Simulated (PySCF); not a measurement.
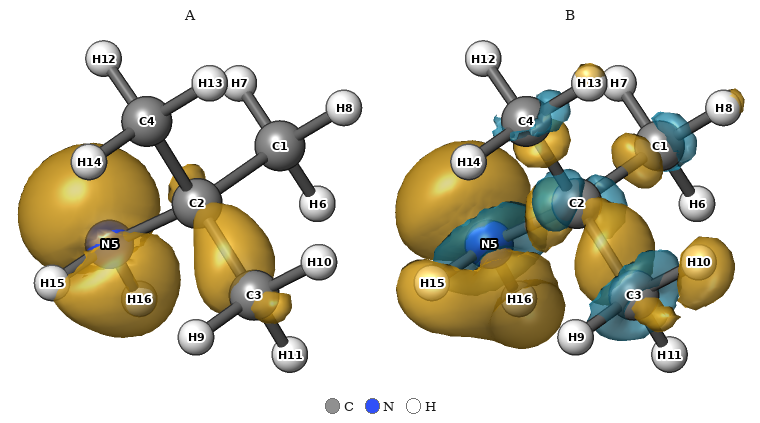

Figure 1: C₄H₁₁N, SMILES `CC(C)(C)N`. The Fukui function f⁻ from two separate SCF calculations and the density of the HOMO, at ±0.04 e/Å³ (yellow positive, teal negative).

Level of theory: B3LYP/6-311+G** (PySCF), at a geometry from GFN2-xTB. No frequency check shows the geometry to be a minimum.

> Which panel is which, and how good is the frozen-orbital picture?

B is f⁻ (it has negative regions), A the HOMO density. The HOMO lies on N5 (64 %), C2 and C3 (8 % each) and H15 and H16 (5 % each); f⁻ (Hirshfeld-condensed) is largest on N5 (0.33); the vertical ionisation energy is 9.12 eV (the stability of the cation's solution wasn't checked). Relaxation shifts 37 % of the electron between atoms. The orbital energy is −6.58 eV.

The PySCF run behind this (16 atoms in its input) needed 2 min of wall time on one thread of Intel Xeon Platinum 8259CL (Skylake/Cascade Lake). The host was shared with other jobs, which can slow a run.
